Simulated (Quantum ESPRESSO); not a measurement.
# Angle-resolved view of an H-terminated C(111) film of 18 planes

Wanted: the bands by layer, the work function or ionisation potential, and valence spectra of an H-terminated C(111) film of 18 planes.

Calculated with Quantum ESPRESSO 7.5; DFT, PBEsol, plane waves, ultrasoft GBRV pseudopotentials, scalar-relativistic.

## (1) The structure

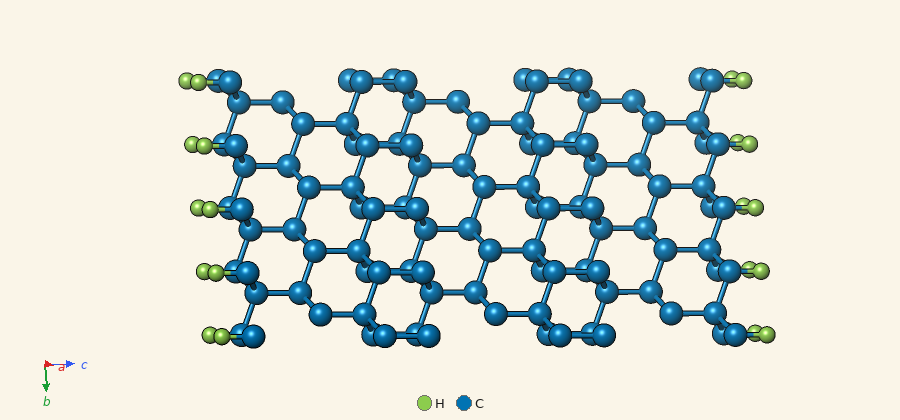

The starting structure, seen from the side, with the c axis across the page (hydrogen green, carbon blue). 1×4×1 cells are drawn. Some periodic images of atoms are drawn too.

The cell holds 20 atoms: 2 H and 18 C. Cell: a = 2.522 Å, b = 2.522 Å, c = 33.210 Å, α = 90.0°, β = 90.0°, γ = 60.0°. It derives from C. How the cell was made: hydrogen film; 18 atomic planes, hydrogen on both faces; atomic planes: 18. Regions: L1, 1 atom (1 H); L2, 1 atom (1 C); L3, 1 atom (1 C); mid, 2 atoms (2 C); rest, 15 atoms (14 C and 1 H). Vacuum lies along c.

## (2) Relaxation

The cut or typed positions aren't at rest, and spectra shift with geometry, so the relaxation comes first. 6 atoms are held to stand for the bulk.

File relax.in:

```
&control
  calculation = 'relax'
  prefix = 'pes'
  outdir = './tmp'
  pseudo_dir = './pp'
  tprnfor = .true.
  nstep = 45
  forc_conv_thr = 0.00117
/
&system
  ibrav = 0
  nat = 20
  ntyp = 2
  ecutwfc = 40.0
  ecutrho = 200.0
  occupations = 'smearing'
  nbnd = 53
  smearing = 'fd'
  degauss = 0.00147
/
&electrons
  conv_thr = 1.2e-07
  mixing_beta = 0.3
  electron_maxstep = 120
  mixing_mode = 'local-TF'
/
&ions
/
ATOMIC_SPECIES
H 1.0080 h_pbesol_v1.4.uspp.F.UPF
C 12.0110 c_pbesol_v1.2.uspp.F.UPF
CELL_PARAMETERS angstrom
 2.522249889 0.000000000 0.000000000
 1.261124944 2.184332478 0.000000000
 0.000000000 0.000000000 33.210119384
ATOMIC_POSITIONS crystal
H 0.000000000 0.000000000 0.789220872
C 0.000000000 0.000000000 0.755797325
C 0.666666667 0.666666667 0.740294457
C 0.666666667 0.666666667 0.693785852
C 0.333333333 0.333333333 0.678282984
C 0.333333333 0.333333333 0.631774379
C 0.000000000 0.000000000 0.616271511
C 0.000000000 0.000000000 0.569762907 0 0 0
C 0.666666667 0.666666667 0.554260039 0 0 0
C 0.666666667 0.666666667 0.507751434 0 0 0
C 0.333333333 0.333333333 0.492248566 0 0 0
C 0.333333333 0.333333333 0.445739961 0 0 0
C 0.000000000 0.000000000 0.430237093 0 0 0
C 0.000000000 0.000000000 0.383728489
C 0.666666667 0.666666667 0.368225621
C 0.666666667 0.666666667 0.321717016
C 0.333333333 0.333333333 0.306214148
C 0.333333333 0.333333333 0.259705543
C 0.000000000 0.000000000 0.244202675
H 0.000000000 0.000000000 0.210779128
K_POINTS automatic
12 12 1 0 0 0
```

On the command line:

```
$ OMP_NUM_THREADS=1 mpirun -n 4 pw.x -nk 4 -in relax.in > relax.out
```

What it wrote:

```text
Program PWSCF v.7.5 starts

     This program is part of the open-source Quantum ESPRESSO suite
     for quantum simulation of materials; please cite
         "P. Giannozzi et al., J. Phys.:Condens. Matter 21 395502 (2009);
         "P. Giannozzi et al., J. Phys.:Condens. Matter 29 465901 (2017);
         "P. Giannozzi et al., J. Chem. Phys. 152 154105 (2020);
          URL
     in publications or presentations arising from this work. More details at

     Parallel version (MPI & OpenMP), running on       4 processor cores
     Number of MPI processes:                 4
     Threads/MPI process:                     1

     MPI processes distributed on     1 nodes
     74558 MiB available memory on the printing compute node when the environment starts

     Current dimensions of program PWSCF are:
     Max number of different atomic species (ntypx) = 10
     Max number of k-points (npk) =  40000
     Max angular momentum in pseudopotentials (lmaxx) =  4
     Message from routine setup:
     using ibrav=0 with symmetry is DISCOURAGED, use correct ibrav instead

     K-points division:     npool     =       4
     Subspace diagonalization in iterative solution of the eigenvalue problem:
     a serial algorithm will be used

     G-vector sticks info
     --------------------
     sticks:   dense  smooth     PW     G-vecs:    dense   smooth      PW
     Sum         313     253     85                59179    42421    8343

     Using Slab Decomposition

     bravais-lattice index     =            0
     lattice parameter (alat)  =       4.7664  a.u.
     unit-cell volume          =    1234.7354 (a.u.)^3
     number of atoms/cell      =           20
     number of atomic types    =            2
     number of electrons       =        74.00
     number of Kohn-Sham states=           53
     kinetic-energy cutoff     =      40.0000  Ry
     charge density cutoff     =     200.0000  Ry
     scf convergence threshold =      1.2E-07
     mixing beta               =       0.3000
     number of iterations used =            8  local-TF  mixing
     energy convergence thresh.=      1.0E-04
     force convergence thresh. =      1.2E-03
     Exchange-correlation= SLA  PW   PSX  PSC
                           (   1   4  10   8   0   0   0)
     nstep                     =           45

     celldm(1)=   4.766362  celldm(2)=   0.000000  celldm(3)=   0.000000
     celldm(4)=   0.000000  celldm(5)=   0.000000  celldm(6)=   0.000000

     crystal axes: (cart. coord. in units of alat)
               a(1) = (   1.000000   0.000000   0.000000 )
               a(2) = (   0.500000   0.866025   0.000000 )
               a(3) = (   0.000000   0.000000  13.166863 )

     reciprocal axes: (cart. coord. in units 2 pi/alat)
               b(1) = (  1.000000 -0.577350  0.000000 )
               b(2) = (  0.000000  1.154701  0.000000 )
               b(3) = (  0.000000  0.000000  0.075948 )

     PseudoPot. # 1 for H  read from file:
     ./pp/h_pbesol_v1.4.uspp.F.UPF
     Pseudo is Ultrasoft, Zval =  1.0
     Generated by new atomic code, or converted to UPF format
     Using radial grid of  615 points,  2 beta functions with:
                l(1) =   0
                l(2) =   0
     Q(r) pseudized with  8 coefficients,  rinner =    0.700

     PseudoPot. # 2 for C  read from file:
     ./pp/c_pbesol_v1.2.uspp.F.UPF
     Pseudo is Ultrasoft + core correction, Zval =  4.0
     Generated by new atomic code, or converted to UPF format
     Using radial grid of  721 points,  4 beta functions with:
                l(1) =   0
                l(2) =   0
                l(3) =   1
                l(4) =   1
     Q(r) pseudized with  8 coefficients,  rinner =    1.100   1.100   1.100

     atomic species   valence    mass     pseudopotential
     H                 1.00     1.00800     H ( 1.00)
     C                 4.00    12.01100     C ( 1.00)

     12 Sym. Ops., with inversion, found

   Cartesian axes

     site n.     atom                  positions (alat units)
         1        H      tau(   1) = (   0.0000000   0.0000000  10.3915633  )
         2        C      tau(   2) = (   0.0000000   0.0000000   9.9514800  )
         3        C      tau(   3) = (   1.0000000   0.5773503   9.7473559  )
         4        C      tau(   4) = (   1.0000000   0.5773503   9.1349834  )
         5        C      tau(   5) = (   0.5000000   0.2886751   8.9308593  )
         6        C      tau(   6) = (   0.5000000   0.2886751   8.3184869  )
         7        C      tau(   7) = (   0.0000000   0.0000000   8.1143627  )
         8        C      tau(   8) = (   0.0000000   0.0000000   7.5019903  )
         9        C      tau(   9) = (   1.0000000   0.5773503   7.2978661  )
        10        C      tau(  10) = (   1.0000000   0.5773503   6.6854937  )
        11        C      tau(  11) = (   0.5000000   0.2886751   6.4813696  )
        12        C      tau(  12) = (   0.5000000   0.2886751   5.8689971  )
        13        C      tau(  13) = (   0.0000000   0.0000000   5.6648730  )
        14        C      tau(  14) = (   0.0000000   0.0000000   5.0525005  )
        15        C      tau(  15) = (   1.0000000   0.5773503   4.8483764  )
        16        C      tau(  16) = (   1.0000000   0.5773503   4.2360040  )
        17        C      tau(  17) = (   0.5000000   0.2886751   4.0318798  )
        18        C      tau(  18) = (   0.5000000   0.2886751   3.4195074  )
        19        C      tau(  19) = (   0.0000000   0.0000000   3.2153832  )
        20        H      tau(  20) = (   0.0000000   0.0000000   2.7753000  )

     number of k points=    19  Fermi-Dirac smearing, width (Ry)=  0.0015
                       cart. coord. in units 2pi/alat
        k(    1) = (   0.0000000   0.0000000   0.0000000), wk =   0.0138889
        k(    2) = (   0.0000000   0.0962250   0.0000000), wk =   0.0833333
        k(    3) = (   0.0000000   0.1924501   0.0000000), wk =   0.0833333
        k(    4) = (   0.0000000   0.2886751   0.0000000), wk =   0.0833333
        k(    5) = (   0.0000000   0.3849002   0.0000000), wk =   0.0833333
        k(    6) = (   0.0000000   0.4811252   0.0000000), wk =   0.0833333
        k(    7) = (   0.0000000  -0.5773503   0.0000000), wk =   0.0416667
        k(    8) = (   0.0833333   0.1443376   0.0000000), wk =   0.0833333
        k(    9) = (   0.0833333   0.2405626   0.0000000), wk =   0.1666667
        k(   10) = (   0.0833333   0.3367877   0.0000000), wk =   0.1666667
        k(   11) = (   0.0833333   0.4330127   0.0000000), wk =   0.1666667
        k(   12) = (   0.0833333  -0.6254628   0.0000000), wk =   0.1666667
[...]
k = 0.0000-0.5774 0.0000 (  5296 PWs)   bands (ev):

[...]
k = 0.0833 0.1443 0.0000 (  5255 PWs)   bands (ev):

[...]
k = 0.0833 0.2406 0.0000 (  5235 PWs)   bands (ev):

[...]
k = 0.0833 0.3368 0.0000 (  5266 PWs)   bands (ev):

[...]
k = 0.0833 0.4330 0.0000 (  5287 PWs)   bands (ev):

[...]
k = 0.0833-0.6255 0.0000 (  5294 PWs)   bands (ev):

[...]
14.1614  14.3075  14.5897  14.6767  14.8261

          k = 0.1667 0.2887 0.0000 (  5273 PWs)   bands (ev):

[...]
14.4223  14.7403  14.9551  15.1519  15.3135

          k = 0.1667 0.3849 0.0000 (  5266 PWs)   bands (ev):

[...]
14.7732  14.8638  15.0209  15.1783  15.3364

          k = 0.1667-0.6736 0.0000 (  5288 PWs)   bands (ev):

[...]
14.6655  14.8319  15.0880  15.1108  15.4583

          k = 0.1667-0.5774 0.0000 (  5284 PWs)   bands (ev):

[...]
14.6784  14.8549  15.0240  15.0265  15.2756

          k = 0.2500-0.7217 0.0000 (  5269 PWs)   bands (ev):

[...]
15.3233  15.5390  15.7230  15.9631  16.4053

          k = 0.2500-0.6255 0.0000 (  5300 PWs)   bands (ev):

[...]
0.9840   1.3981   1.5126   1.7684   2.1290  11.9128  12.3988  12.7706
    12.9484  13.3444  13.5407  13.7963  14.0525  14.5977  15.1321  15.3670
    15.4397  15.9894  16.4887  16.6476  16.8320

          k = 0.3333-0.5774 0.0000 (  5265 PWs)   bands (ev):

    -7.8853  -7.8853  -7.8692  -7.8245  -7.8245  -7.7994  -7.7704  -7.7704
    -6.5214  -6.5161  -5.5045  -5.5045  -5.4375  -5.1764  -5.1764  -5.0415
    -4.7921  -4.7921  -3.1899  -3.1447  -3.1447  -2.7068  -2.5770  -2.5770
    -2.0750  -1.9834  -1.9834   0.2187   0.3473   0.3473   0.5826   0.8243
     0.8243   1.0694   1.2509   1.2509   1.3535  12.4629  12.4629  12.6196
    12.9795  12.9795  13.3302  13.8836  13.8836  14.1696  15.4083  15.4083
    15.7968  16.3462  16.7020  16.7020  17.6075

     the Fermi energy is     7.3985 ev

!    total energy              =    -208.86301004 Ry
     estimated scf accuracy    <          1.0E-09 Ry
     smearing contrib. (-TS)   =       0.00000000 Ry
     internal energy E=F+TS    =    -208.86301004 Ry

     The total energy is F=E-TS. E is the sum of the following terms:
     one-electron contribution =   -6608.62825191 Ry
     hartree contribution      =    3339.43556997 Ry
     xc contribution           =     -67.24220727 Ry
     ewald contribution        =    3127.57187917 Ry

     convergence has been achieved in  14 iterations

[...]
Forces acting on atoms (cartesian axes, Ry/au):

[...]
atom   13 type  2   force =     0.00000000    0.00000000   -0.00127196
     atom   14 type  2   force =     0.00000000    0.00000000    0.00082577
     atom   15 type  2   force =     0.00000000    0.00000000    0.00119640
     atom   16 type  2   force =     0.00000000    0.00000000    0.00231699
     atom   17 type  2   force =     0.00000000    0.00000000    0.00228959
     atom   18 type  2   force =     0.00000000    0.00000000    0.00088778
     atom   19 type  2   force =     0.00000000    0.00000000    0.00099953
     atom   20 type  1   force =     0.00000000    0.00000000   -0.00095628

     Total force =     0.005554     Total SCF correction =     0.000071
     Energy error            =      4.3E-05 Ry
     Gradient error          =      2.3E-03 Ry/Bohr

     number of scf cycles    =   7
     number of bfgs steps    =   6

     energy             old  =    -208.8629665497 Ry
     energy             new  =    -208.8630100371 Ry

     CASE: energy            _new < energy            _old

     new trust radius        =       0.0101655861 bohr
     new conv_thr            =       0.0000000012 Ry

ATOMIC_POSITIONS (crystal)
[...]
C                0.0000000000        0.0000000000        0.6163184241
C                0.0000000000        0.0000000000        0.5697629070    0   0   0
C                0.6666666670        0.6666666670        0.5542600390    0   0   0
C                0.6666666670        0.6666666670        0.5077514340    0   0   0
C                0.3333333330        0.3333333330        0.4922485660    0   0   0
C                0.3333333330        0.3333333330        0.4457399610    0   0   0
C                0.0000000000        0.0000000000        0.4302370930    0   0   0
C                0.0000000000        0.0000000000        0.3836815759
C                0.6666666670        0.6666666670        0.3681827481
C                0.6666666670        0.6666666670        0.3217206930
C                0.3333333330        0.3333333330        0.3063054254
C                0.3333333330        0.3333333330        0.2597542977
C               -0.0000000000       -0.0000000000        0.2452118242
H               -0.0000000000        0.0000000000        0.2115683419

     XML data file
     NEW-OLD atomic charge density approx. for the potential

     negative rho (up, down):  1.266E-04 0.000E+00

     total cpu time spent up to now is      111.6 secs

     per-process dynamical memory:    92.1 Mb

     Self-consistent Calculation

     iteration #  1     ecut=    40.00 Ry     beta= 0.30
     Davidson diagonalization with overlap
     ethr =  1.00E-06,  avg # of iterations =  3.1

     Threshold (ethr) on eigenvalues was too large:
     Diagonalizing with lowered threshold

     Davidson diagonalization with overlap
     ethr =  7.29E-08,  avg # of iterations =  1.9

     negative rho (up, down):  1.301E-04 0.000E+00

     total cpu time spent up to now is      113.6 secs

     total energy              =    -208.86307292 Ry
     estimated scf accuracy    <       0.00005919 Ry

     iteration #  2     ecut=    40.00 Ry     beta= 0.30
     Davidson diagonalization with overlap
     ethr =  8.00E-08,  avg # of iterations =  1.0

     negative rho (up, down):  1.424E-04 0.000E+00

     total cpu time spent up to now is      114.3 secs

     total energy              =    -208.86306030 Ry
     estimated scf accuracy    <       0.00003565 Ry

     iteration #  3     ecut=    40.00 Ry     beta= 0.30
     Davidson diagonalization with overlap
     ethr =  4.82E-08,  avg # of iterations =  2.0

     negative rho (up, down):  1.427E-04 0.000E+00

     total cpu time spent up to now is      115.2 secs

     total energy              =    -208.86306458 Ry
     estimated scf accuracy    <       0.00000095 Ry

     iteration #  4     ecut=    40.00 Ry     beta= 0.30
     Davidson diagonalization with overlap
     ethr =  1.28E-09,  avg # of iterations =  2.0

     negative rho (up, down):  1.437E-04 0.000E+00

     total cpu time spent up to now is      116.1 secs

     total energy              =    -208.86306464 Ry
     estimated scf accuracy    <       0.00000069 Ry

     iteration #  5     ecut=    40.00 Ry     beta= 0.30
     Davidson diagonalization with overlap
     ethr =  9.38E-10,  avg # of iterations =  1.0

     negative rho (up, down):  1.433E-04 0.000E+00

     total cpu time spent up to now is      116.9 secs

     total energy              =    -208.86306465 Ry
     estimated scf accuracy    <       0.00000051 Ry

     iteration #  6     ecut=    40.00 Ry     beta= 0.30
     Davidson diagonalization with overlap
     ethr =  6.84E-10,  avg # of iterations =  1.0

     negative rho (up, down):  1.397E-04 0.000E+00

     total cpu time spent up to now is      117.6 secs

     total energy              =    -208.86306462 Ry
     estimated scf accuracy    <       0.00000042 Ry

     iteration #  7     ecut=    40.00 Ry     beta= 0.30
     Davidson diagonalization with overlap
     ethr =  5.73E-10,  avg # of iterations =  1.0

     negative rho (up, down):  1.398E-04 0.000E+00

     total cpu time spent up to now is      118.4 secs

     total energy              =    -208.86306461 R
```

It took 2.8 min on 4 MPI ranks of AMD EPYC 9B45 (Zen 5), shared host.

Relaxation path:

```
step  energy less that of the first step (eV)  largest force (eV/Å)
   1                                   0.0000                1.1651
   2                                  -0.0162                0.6739
   3                                  -0.0287                0.1493
   4                                  -0.0298                0.0905
   5                                  -0.0307                0.0926
   6                                  -0.0317                0.0606
   7                                  -0.0323                0.0596
   8                                  -0.0330                0.0566
   9                                  -0.0339                0.0574
  10                                  -0.0348                0.0656
  11                                  -0.0350                0.1024
```

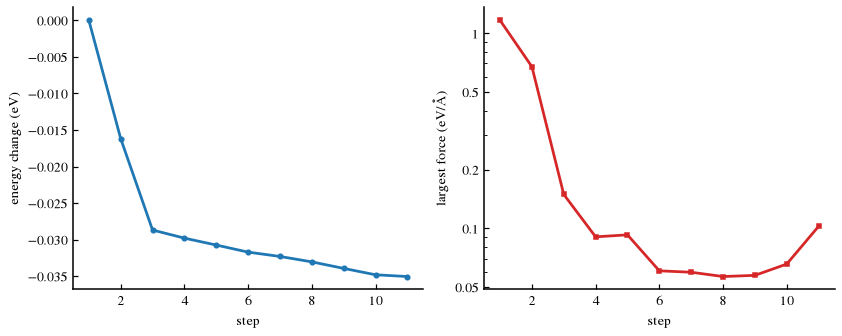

Energy and largest force along the relaxation.

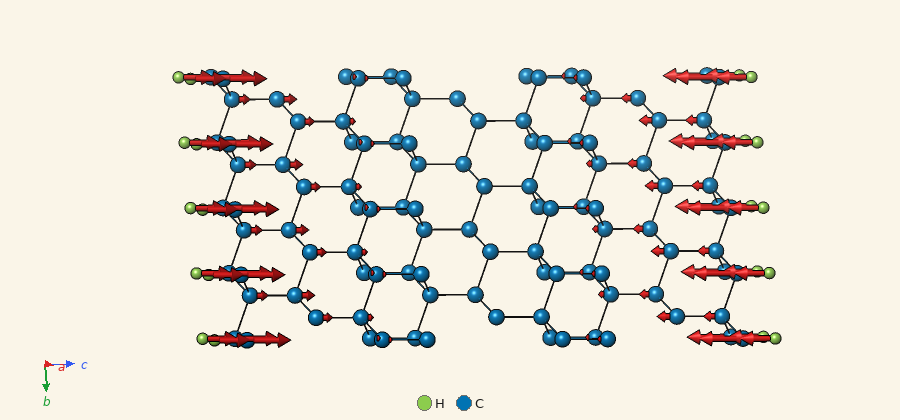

Displacements in the relaxation, exaggerated; the longest in the cell stands for 0.05 Å. 1×4×1 cells are drawn. Some periodic images of atoms are drawn too.

The atoms that moved most (Å):

```
atom     dx     dy      dz  length
 C19  0.000  0.000   0.046   0.046
  C2  0.000  0.000  -0.046   0.046
 H20  0.000  0.000   0.038   0.038
  H1  0.000  0.000  -0.038   0.038
 C17  0.000  0.000   0.017   0.017
  C4  0.000  0.000  -0.017   0.017
 C18  0.000  0.000   0.015   0.015
  C3  0.000  0.000  -0.015   0.015
```

Numbers from this step:

| Quantity | Value |
| --- | --- |
| free energy | -2841.7288 eV |
| Fermi energy | 7.433 eV |
| gap on the k-mesh | 2.665 eV |

The relaxation ends 1.8 meV an atom lower, with a reported largest force of 0.10 eV/Å.

(Continued in part 2 of 3.)

[Logs are printed without paths, hosts, clocks, repeated set-up lines and the standing remarks that a program may print on its own settings, such as how far it seeks lower states.]

[Hosts, paths, dates, database ids (printed as entryN), source tags and the programs' standing remarks are cut or masked in the printed files.]

[Maps of the electrostatic potential energy from the unnamed code leave out the sawtooth potential of an applied field or a dipole correction, so their vacuum need not be flat; work functions include it.]
